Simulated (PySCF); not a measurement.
**Run report: C4H4F2O, NMR shielding calculation**

- system: C4H4F2O
- method: GIAO PBE0/pcSseg-1 NMR shielding, non-relativistic, gas phase (PySCF 2.14.0)

The geometry comes from this level: GFN2-xTB. Figures and captions count atoms from 1; the log counts them from 0 in places.

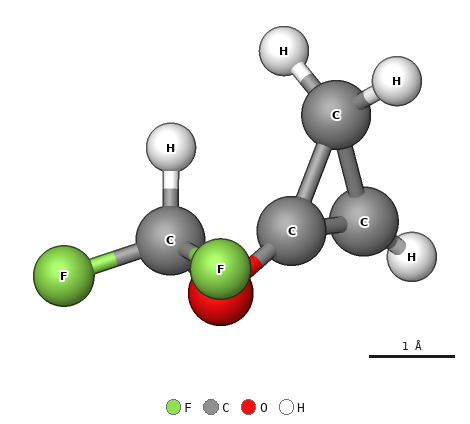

*The structure as given in the input (ball-and-stick view, seen at a tilt).*

### Results in brief

| quantity | value |
| --- | --- |
| outcome | converged |
| total energy | −429.146306 hartree |
| HOMO | −7.23 eV |
| LUMO | 0.36 eV |
| dipole moment | 2.27 D |
| isotropic shielding, F | 257.2 to 272.0 ppm |
| isotropic shielding, C | 45.6 to 171.5 ppm |
| isotropic shielding, O | 169.1 ppm |
| isotropic shielding, H | 24.9 to 29.9 ppm |
| hardware | 1 CPU thread, shared host |
| wall time | 12 s |
| peak memory | 0.66 GiB |

### Input
```
{"job": {"kind": "nmr", "xc": "PBE0", "basis": "pcSseg-1"}, "charge": 0, "multiplicity": 1}
F      2.572853    -0.938725    -0.974521
C      1.729595    -0.187180    -0.252474
F      2.442863     0.886098     0.158504
O      0.695233     0.201833    -1.042622
C     -0.520488     0.220348    -0.469316
C     -1.788439     0.480784    -0.516539
C     -1.263704    -0.115324     0.778929
H      1.422444    -0.753271     0.647265
H     -2.642140     0.843031    -1.028396
H     -1.160117     0.516409     1.655235
H     -1.482677    -1.151332     1.017972
```

The first line tells a small driver script what to run in PySCF; the rest is the geometry in Å.

Launched with:
```bash
OMP_NUM_THREADS=1 python <driver script> task.json out
```

### Log
```
coarse grid: 10088 points
cycle   1  E = -428.9594224895  dE =  1.371e+00  |g| = 8.360e-01  |ddm| = 2.982e+00
cycle   2  E = -428.8504808389  dE =  1.089e-01  |g| = 1.188e+00  |ddm| = 1.046e+00
cycle   3  E = -429.0789361113  dE = -2.285e-01  |g| = 1.043e-01  |ddm| = 6.422e-01
cycle   4  E = -429.0802324870  dE = -1.296e-03  |g| = 7.136e-02  |ddm| = 1.282e-01
cycle   5  E = -429.0812974648  dE = -1.065e-03  |g| = 1.271e-02  |ddm| = 5.353e-02
cycle   6  E = -429.0813294051  dE = -3.194e-05  |g| = 3.527e-03  |ddm| = 1.245e-02
cycle   7  E = -429.0813323254  dE = -2.920e-06  |g| = 3.721e-04  |ddm| = 3.069e-03
final grid: 100736 points
cycle   8  E = -429.1462868080  dE = -3.155e-05  |g| = 1.015e-02  |ddm| = 2.167e-02
cycle   9  E = -429.1462640761  dE =  2.273e-05  |g| = 1.517e-02  |ddm| = 1.464e-02
cycle  10  E = -429.1463054147  dE = -4.134e-05  |g| = 1.709e-03  |ddm| = 9.388e-03
cycle  11  E = -429.1463060515  dE = -6.368e-07  |g| = 3.894e-04  |ddm| = 1.574e-03
cycle  12  E = -429.1463060783  dE = -2.687e-08  |g| = 1.341e-04  |ddm| = 3.580e-04
cycle  13  E = -429.1463060822  dE = -3.891e-09  |g| = 3.357e-05  |ddm| = 1.211e-04
cycle  14  E = -429.1463060824  dE = -1.962e-10  |g| = 1.071e-05  |ddm| = 2.698e-05
```

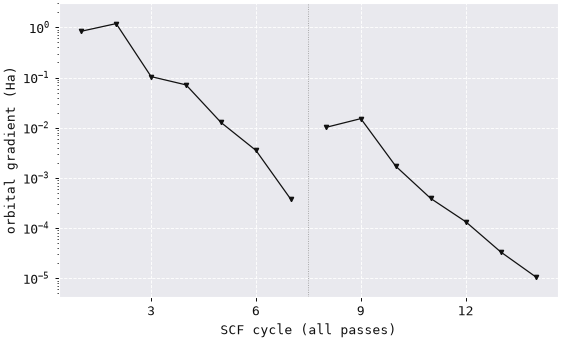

*Convergence of the self-consistent field: orbital gradient against the SCF cycle. The dotted line marks the change from a coarse to the final integration grid.*

The first 7 cycles use a coarse grid, the final grid takes over at cycle 8, and the field converges after 14 cycles in all.

```
converged SCF energy = -429.1463060824

GIAO shielding tensors (ppm)
atom      isotropic    diamagn.    paramagn.     s11        s22        s33       span
  0 F      272.018     468.362    -196.344    178.363    299.782    337.908    159.545
  1 C       59.059     241.399    -182.340     48.172     61.773     67.232     19.059
  2 F      257.180     471.094    -213.913    162.968    270.403    338.171    175.203
  3 O      169.052     397.038    -227.987     93.458    142.171    271.525    178.066
  4 C       45.585     252.671    -207.087    -88.858     95.976    129.637    218.495
  5 C      113.492     256.229    -142.736     19.502    143.690    177.286    157.784
  6 C      171.478     250.506     -79.028    136.385    151.400    226.648     90.263
  7 H       24.874      28.812      -3.938     22.168     24.310     28.144      5.976
  8 H       26.461      32.182      -5.721     23.273     24.812     31.298      8.025
  9 H       29.891      30.365      -0.474     25.071     26.868     37.734     12.663
 10 H       29.936      30.244      -0.308     25.043     26.743     38.022     12.978
```

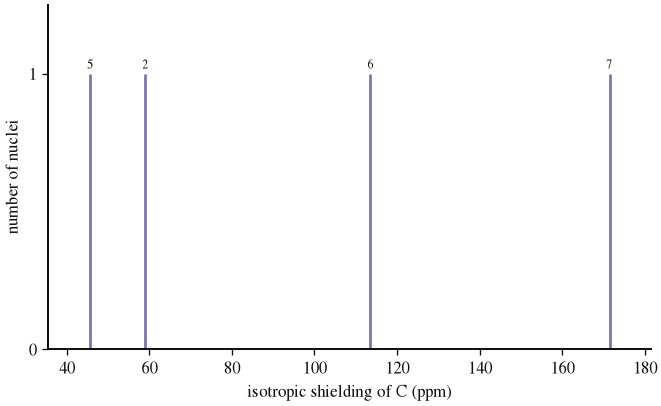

*Isotropic shieldings of the carbon nuclei in this fixed geometry, labelled by atom number; shielding grows to the right, so chemical shift grows to the left.*

The least shielded is C5 (45.6 ppm), the most shielded C7 (171.5 ppm).

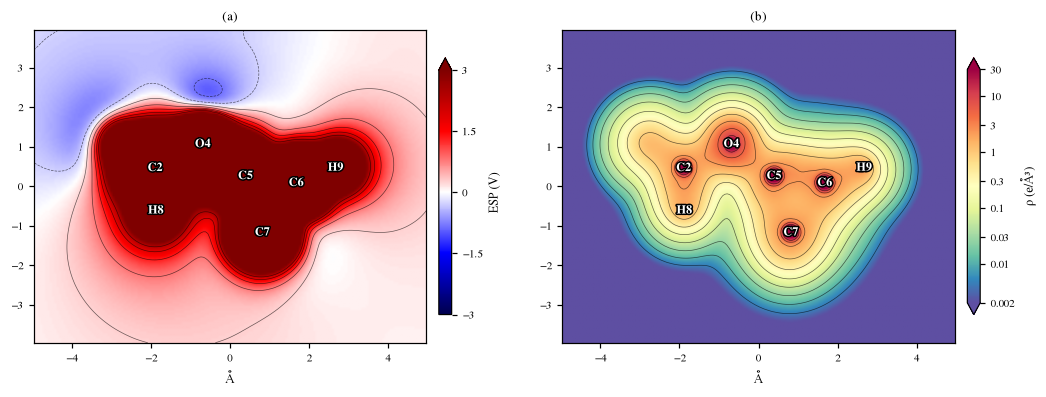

*(a) molecular electrostatic potential; (b) electron density on the plane of atoms C5, C6 and C7.*

The section cuts through C, O and H sites. C–H (1.06 Å): ρ at the midpoint is about 2.1 e/Å³. C–C (1.49 Å): ρ is about 1.6 e/Å³ halfway.

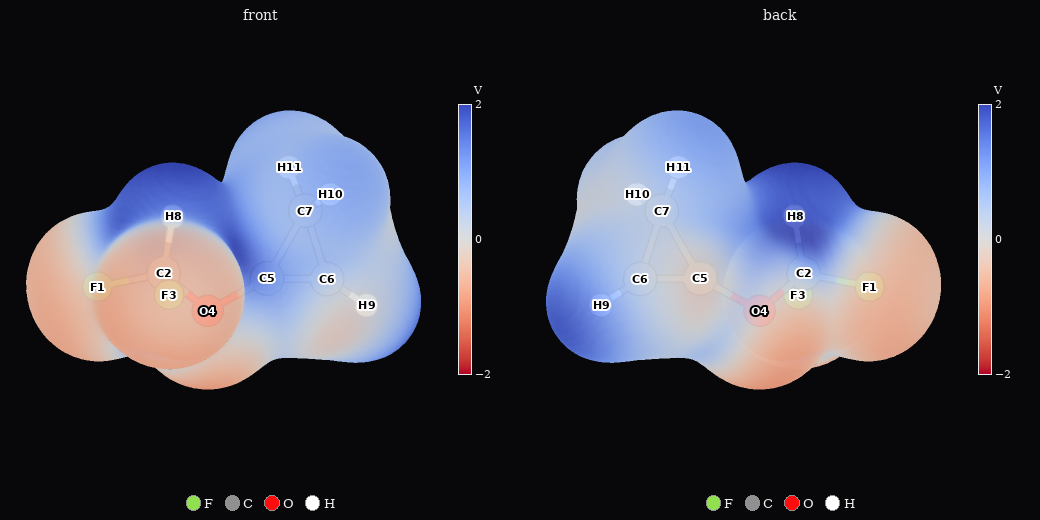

*The electrostatic potential painted on the density surface at 0.004 e/bohr³, seen at a tilt and from behind; the colour scale runs from red (negative) to blue (positive).*

Its dipole moment is 2.27 D.

Hardware used: one thread of Arm Neoverse V2. The machine was shared with other jobs.
